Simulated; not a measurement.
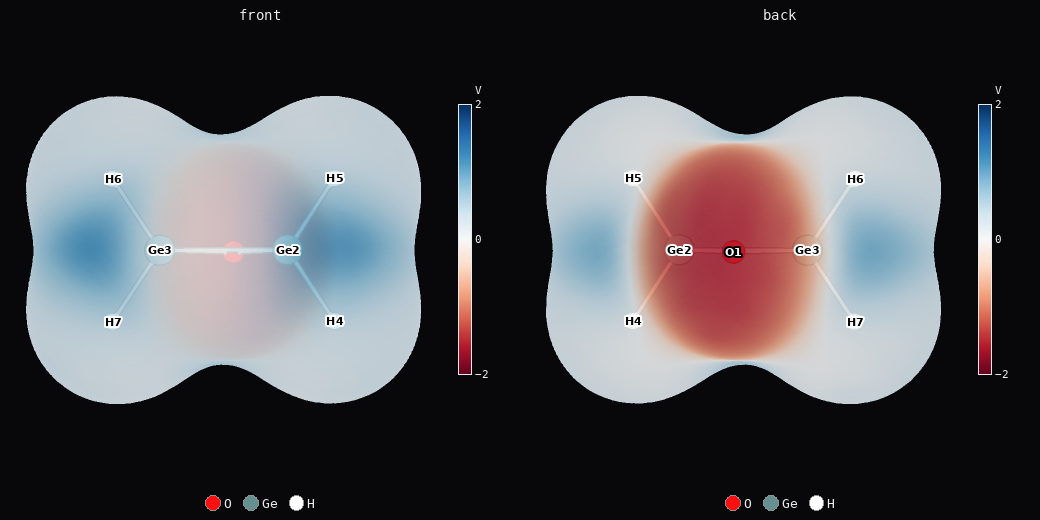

*Ge2H4O (SMILES [O]1[GeH2][GeH2]1). The molecular electrostatic potential painted on the density surface at 0.001 e/bohr³, seen from the front and from behind; red is negative and blue positive.*

Geometry: PBE0-D4/def2-TZVP.

All numbers below come from an electronic-structure code, RKS PBE0-D4/def2-TZVPP.

The calculation's input:

```
crystal:
  periodic: [false, false, false]
  atoms:
    - {symbol: O, position_ang: [-0.725575, -0.619532, 0.817232]}
    - {symbol: Ge, position_ang: [-0.692876, -0.084296, -0.935355]}
    - {symbol: Ge, position_ang: [0.899152, 0.221882, 0.710501]}
    - {symbol: H, position_ang: [-0.680771, -1.268535, -1.911782]}
    - {symbol: H, position_ang: [-1.784858, 0.945492, -1.256365]}
    - {symbol: H, position_ang: [0.971419, 1.475581, 1.593083]}
    - {symbol: H, position_ang: [2.074809, -0.738593, 0.936984]}
basis:
  gaussian: {orbitals: def2-TZVPP}
hamiltonian: {xc: pbe0, dispersion: d4}
output: {orbitals: {seedname: orbitals}}
```

Launched as:

```sh
dft run in.yaml --threads 2 --pin off --events-out ev --progress --plain --max-ram 4352MiB
```

Q: Which sites attract a positive test charge, and which a negative one?

A: A positive charge is drawn to the negative regions and a negative charge to the positive ones. The most negative region (about −1.6 V, or −37 kcal/mol for a unit charge) lies over O1, the most positive (about +1.2 V, or +28 kcal/mol for a unit charge) over Ge2 and Ge3. O1 is a likely acceptor of a hydrogen bond.

Timing: the PBE0-D4/def2-TZVPP single point behind this (7 atoms in its input) needed 3.8 s (wall time) on 2 threads of Arm Neoverse V1. The host was shared with other jobs. The program was a development build.
